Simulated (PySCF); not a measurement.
**WNCl: frequency calculation**

The run: frequency calculation of WNCl. Method and program: RKS-based PBE0, W def2-TZVP with ECP60, N def2-TZVP, Cl def2-TZVP; non-relativistic Hamiltonian with a scalar-relativistic core potential; density fitting (PySCF 2.14.0).

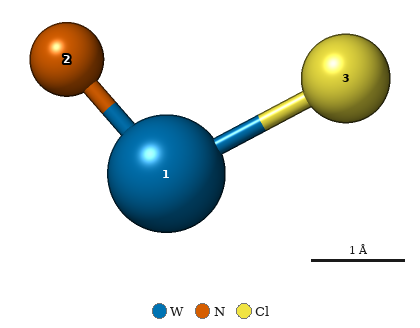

Figure 1. The structure as given in the input (ball-and-stick view, seen on its broad side; atoms are numbered from 1 in the order of the input). Sticks mark near contacts. Bond lengths as drawn: Cl–W 2.21 Å and N–W 1.65 Å.

### The input
```python
from pyscf import gto, scf, dft
mol = gto.M(atom='''
W     -0.187436     0.000000    -0.261901
N     -1.463291     0.000000     0.780165
Cl     1.573095     0.000000     1.069992''',
    basis={'W': 'def2-TZVP', 'N': 'def2-TZVP', 'Cl': 'def2-TZVP'},
    ecp={'W': 'def2-TZVP'},
    charge=0, spin=0)
mf = dft.RKS(mol, xc='PBE0')
mf.grids.atom_grid = (75, 302)
aux = {'W': 'def2-universal-JKFIT', 'N': 'def2-universal-JKFIT', 'Cl': 'def2-universal-JKFIT'}
mf = mf.density_fit(auxbasis=aux)
mf.conv_tol = 1e-09
mf.diis_space = 10
mf.max_cycle = 60
mf.verbose = 4
mf.kernel()
```

The script is an equivalent of the set-up of the self-consistent field. The run itself was carried out by a driver, which started from the orbitals of the step before it where there was one and computed the further properties.

Command:
```bash
OMP_NUM_THREADS=2 python axn.py task.json out
```

### Output
```
init E= -581.808585882073
  HOMO = -0.223002937289585  LUMO = -0.133120766927601  gap/eV = 2.44582
cycle= 1 E= -581.808585882056  delta_E= 1.71e-11  |g|= 9.05e-06  |ddm|= 7.56e-06
  HOMO = -0.223001229042517  LUMO = -0.133118740343455  gap/eV = 2.44583
Extra cycle  E= -581.808585881815  delta_E= 2.41e-10  |g|= 3.53e-05  |ddm|= 2.5e-05
converged SCF energy = -581.808585881815
```

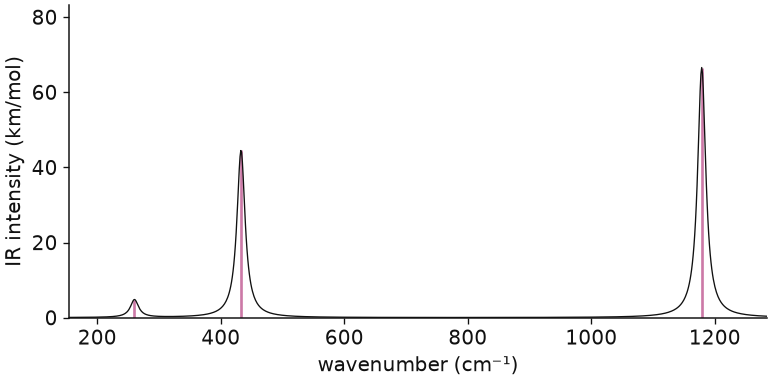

Figure 2. Harmonic infrared spectrum, unscaled: sticks (degenerate modes added up, dark ones marked on the axis) with a Lorentzian envelope of 16 cm⁻¹ full width, scaled to the tallest stick. 3 modes from 260 to 1179 cm⁻¹, none imaginary. The strongest line is at 1179 cm⁻¹ (67 km/mol). All modes, in cm⁻¹ (km/mol): 260 (4.7), 433 (45), 1179 (67).

### Key numbers

| quantity | value |
| --- | --- |
| outcome | converged |
| total energy | −581.808586 hartree |
| HOMO | −6.07 eV |
| LUMO | −3.62 eV |
| zero-point energy | 0.004264 hartree |
| dipole moment | 3.52 D |
| wavenumbers, lowest and highest | 260 and 1179 cm⁻¹ |
| hardware | 2 threads of Arm Neoverse N1, 60 GiB of memory available, shared host |
| wall time | 69 s (CPU time 2.1 min) |
| peak memory | 0.98 GiB |
